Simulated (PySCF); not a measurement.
Run report: C4H7N4PSi, NMR shielding calculation

C4H7N4PSi, SMILES N#C[Si@](N)(P)n1ccnc1, computed with GIAO PBE0/pcSseg-1 NMR shielding, non-relativistic, gas phase (PySCF 2.14.0).

The geometry comes from this level: GFN2-xTB. Figures and captions count atoms from 1; the log counts them from 0 in places.

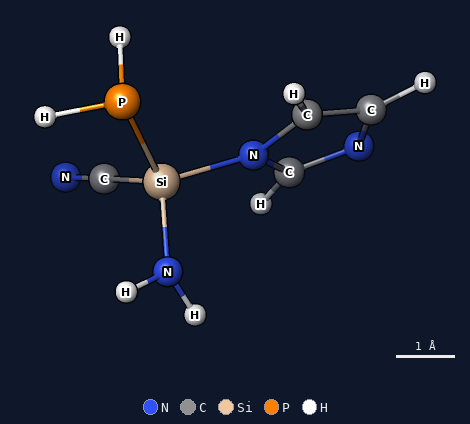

**Figure 1.** The structure as given in the input (ball-and-stick view, seen at a tilt).

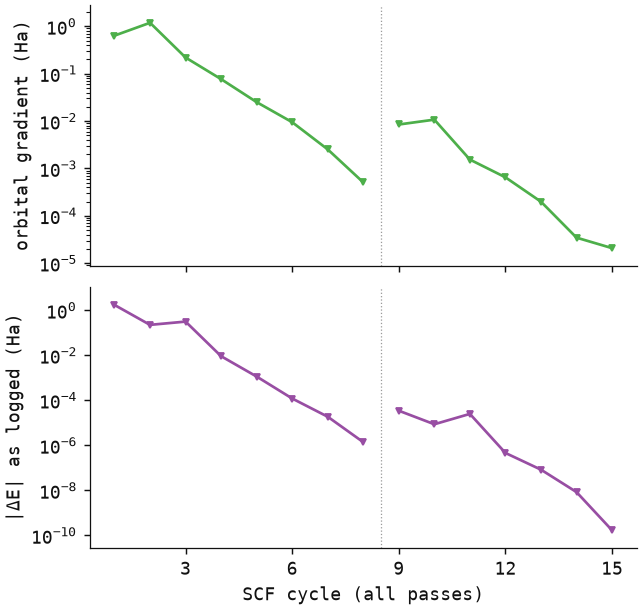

**Figure 2.** Convergence of the self-consistent field: orbital gradient and size of the energy change against the SCF cycle. The dotted line marks the change from a coarse to the final integration grid. The first 8 cycles use a coarse grid, the final grid takes over at cycle 9, and the field converges after 15 cycles in all.

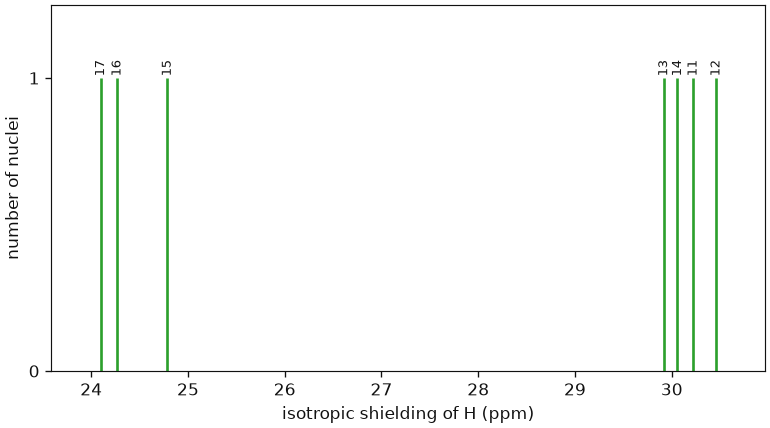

**Figure 3.** Isotropic shieldings of the hydrogen nuclei in this fixed geometry, labelled by atom number; shielding grows to the right, so chemical shift grows to the left. The least shielded is H17 (24.1 ppm), the most shielded H12 (30.5 ppm).

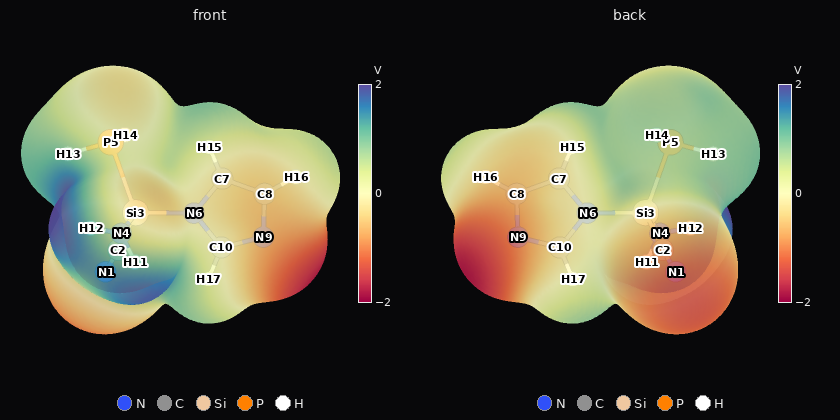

**Figure 4.** The molecular electrostatic potential painted on the density surface at 0.001 e/bohr³, seen face on and from behind; red is negative and blue positive. Its dipole moment is 4.83 D.

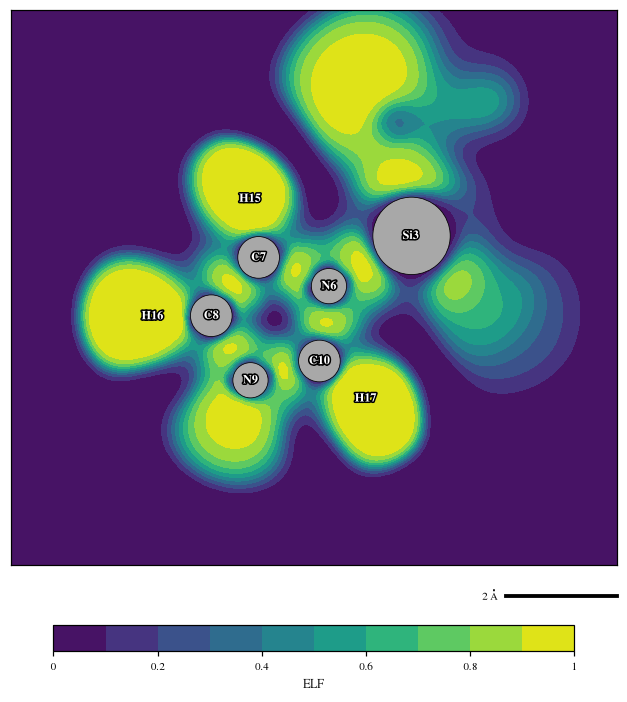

**Figure 5.** ELF on the plane of atoms C7, N6 and C10. Grey discs, where drawn, cover atomic cores. The section cuts through Si, N, C and H sites. C–C (1.36 Å): the ELF peaks at about 0.95 between the atoms (a multiple bond by its length, whose ELF region spreads away from the axis). C–N (1.29 Å): the ELF peaks at about 0.95 between the atoms; a multiple bond by its length, whose ELF region spreads away from the axis.

The input that produced these results follows, with the program's output.

**Input**
```
{"job": {"kind": "nmr", "xc": "PBE0", "basis": "pcSseg-1"}, "charge": 0, "multiplicity": 1}
N     -2.632360     0.134108    -2.171263
C     -1.974865     0.049082    -1.237779
Si    -0.995814    -0.065033     0.365810
N     -1.276611    -1.514603     1.238229
P     -1.274417     1.635068     1.791698
N      0.659110    -0.089555    -0.200857
C      1.751293     0.437193     0.446169
C      2.837690     0.146223    -0.315086
N      2.449851    -0.551573    -1.422660
C      1.165147    -0.673371    -1.326540
H     -1.013863    -2.411805     0.863491
H     -2.052327    -1.597254     1.873473
H     -2.648041     1.703651     1.629171
H     -1.048503     2.629344     0.851731
H      1.641524     0.960571     1.375251
H      3.868607     0.385897    -0.149996
H      0.536582    -1.165915    -2.040916
```

The first line tells a small driver script what to run in PySCF; the rest is the geometry in Å.

Launch command:
```bash
OMP_NUM_THREADS=1 python <driver script> task.json out
```

**Output**
```
coarse grid: 16184 points
cycle   1  E = -1005.6367496959  dE =  1.713e+00  |g| = 6.355e-01  |ddm| = 4.036e+00
cycle   2  E = -1005.4134112442  dE =  2.233e-01  |g| = 1.186e+00  |ddm| = 1.528e+00
cycle   3  E = -1005.7253174092  dE = -3.119e-01  |g| = 2.192e-01  |ddm| = 1.017e+00
cycle   4  E = -1005.7343725731  dE = -9.055e-03  |g| = 7.669e-02  |ddm| = 1.700e-01
cycle   5  E = -1005.7355032171  dE = -1.131e-03  |g| = 2.510e-02  |ddm| = 6.346e-02
cycle   6  E = -1005.7356229961  dE = -1.198e-04  |g| = 9.464e-03  |ddm| = 2.359e-02
cycle   7  E = -1005.7356415746  dE = -1.858e-05  |g| = 2.527e-03  |ddm| = 8.758e-03
cycle   8  E = -1005.7356429532  dE = -1.379e-06  |g| = 5.084e-04  |ddm| = 2.386e-03
final grid: 150256 points
cycle   9  E = -1005.7870172542  dE = -3.438e-05  |g| = 8.471e-03  |ddm| = 3.198e-02
cycle  10  E = -1005.7870086411  dE =  8.613e-06  |g| = 1.072e-02  |ddm| = 1.730e-02
cycle  11  E = -1005.7870334683  dE = -2.483e-05  |g| = 1.541e-03  |ddm| = 9.524e-03
cycle  12  E = -1005.7870339258  dE = -4.574e-07  |g| = 6.504e-04  |ddm| = 1.411e-03
cycle  13  E = -1005.7870340086  dE = -8.285e-08  |g| = 1.990e-04  |ddm| = 4.569e-04
cycle  14  E = -1005.7870340170  dE = -8.367e-09  |g| = 3.472e-05  |ddm| = 1.565e-04
cycle  15  E = -1005.7870340171  dE = -1.680e-10  |g| = 2.085e-05  |ddm| = 4.390e-05
converged SCF energy = -1005.7870340171

GIAO shielding tensors (ppm)
atom      isotropic    diamagn.    paramagn.     s11        s22        s33       span
  0 N      -90.673     338.410    -429.084   -285.323   -262.395    275.698    561.021
  1 C       61.304     265.515    -204.211    -53.747    -52.800    290.458    344.205
  2 Si     383.685     881.158    -497.473    339.396    372.548    439.112     99.717
  3 N      227.823     317.937     -90.113    203.014    228.529    251.927     48.912
  4 P      605.292     967.958    -362.667    552.860    621.583    641.432     88.572
  5 N       74.832     332.423    -257.592     -9.051     41.882    191.664    200.715
  6 C       64.710     252.893    -188.183    -21.153     72.804    142.480    163.633
  7 C       48.835     259.333    -210.498    -31.212     50.112    127.605    158.817
  8 N      -45.561     335.554    -381.115   -270.661   -113.337    247.316    517.978
  9 C       44.410     251.908    -207.498    -33.058     56.421    109.866    142.924
 10 H       30.221      31.099      -0.879     22.833     26.644     41.185     18.352
 11 H       30.457      29.483       0.974     23.505     26.592     41.275     17.770
 12 H       29.917      29.022       0.895     24.773     26.898     38.080     13.307
 13 H       30.059      30.600      -0.541     25.257     27.236     37.685     12.428
 14 H       24.787      32.098      -7.311     20.409     24.399     29.552      9.143
 15 H       24.267      31.161      -6.894     21.255     24.321     27.224      5.969
 16 H       24.097      31.968      -7.871     19.327     24.904     28.059      8.732
```

**Results in brief**

| quantity | value |
| --- | --- |
| outcome | converged |
| total energy | −1005.787034 hartree |
| HOMO | −7.00 eV |
| LUMO | −1.07 eV |
| dipole moment | 4.83 D |
| isotropic shielding, N | −90.7 to 227.8 ppm |
| isotropic shielding, C | 44.4 to 64.7 ppm |
| isotropic shielding, Si | 383.7 ppm |
| isotropic shielding, P | 605.3 ppm |
| isotropic shielding, H | 24.1 to 30.5 ppm |
| hardware | 1 CPU thread, shared host |
| wall time | 2.7 min |
| peak memory | 1.1 GiB |
